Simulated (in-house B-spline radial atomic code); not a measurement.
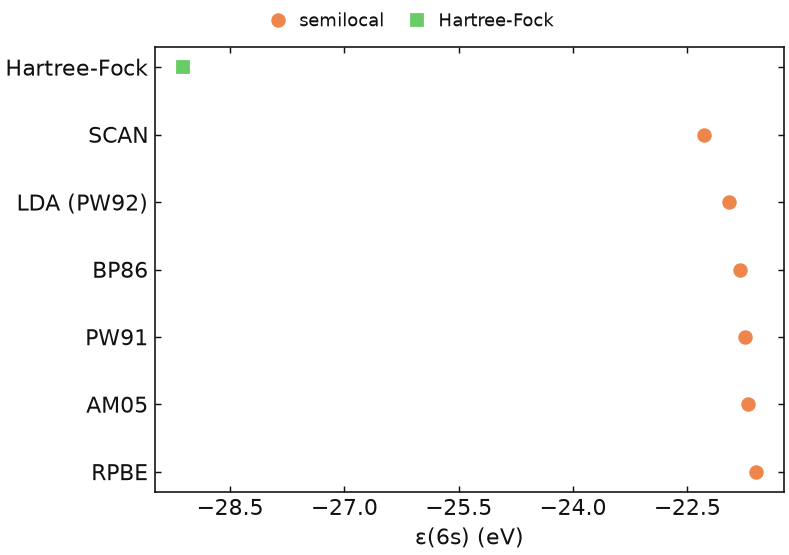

The neutral radon atom in the configuration [Xe] 4f14 5d10 6s2 6p6. All runs are scalar-relativistic, spin-polarised and spherical, computed with an in-house B-spline radial code (spin-free X2C). Hartree-Fock is the average over the configuration. The plot shows the eigenvalue (eV) of the 6s orbital by 7 methods.

Question: Rank the methods.

Answer: The deepest is Hartree-Fock (−29.1) and the shallowest RPBE (−21.6), a spread of 7.51 eV. In order (eV): Hartree-Fock (−29.1), SCAN (−22.3), LDA (PW92) (−21.9), BP86 (−21.8), PW91 (−21.7), AM05 (−21.7), RPBE (−21.6). On the whole, exact exchange removes self-interaction and deepens occupied levels.

Time and hardware: 7 timed runs behind this took 0.49 to 0.8 s of wall time each (median 0.5 s), on one thread (processor not recorded).
